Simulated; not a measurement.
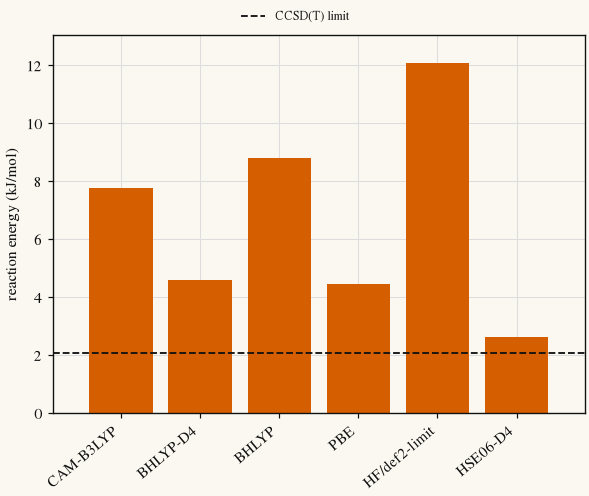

Electronic reaction energy of GeSiNH₆Cl (Cl[SiH2][NH][GeH3]) + CH₇NSi (CN[SiH3]) → CH₈ClNSi₂ (CN([SiH3])[SiH2]Cl) + GeNH₅ ([NH2][GeH3]) (SMILES in brackets) at several levels (functionals in def2-TZVPP unless a basis is named), isolated molecules at PBE0-D4 triple-zeta geometries, minima by their frequencies, no zero-point or thermal terms. The line is frozen-core CCSD(T) at the basis limit (MP2 extrapolated from triple and quadruple zeta, plus CCSD(T) less MP2 in a smaller set). No dispersion term is added to CAM-B3LYP, BHLYP and PBE.

### What range do the values span, the line included?

From 2.1 kJ/mol (CCSD(T) limit) to 12.1 kJ/mol (HF/def2-limit).

### What do zero-point energy and temperature add?

Zero-point change −0.2 kJ/mol; at 298.15 K and 1 bar the CCSD(T) limit plus thermal terms gives an enthalpy of reaction of 1.9 and a free energy of 4.4 kJ/mol (harmonic PBE0-D4 modes, ideal gas).

Known limits of this run: no scalar relativity up to krypton; outer-core shells are correlated without core-valence functions, which makes the correlated values less sure; one conformer of each flexible molecule.
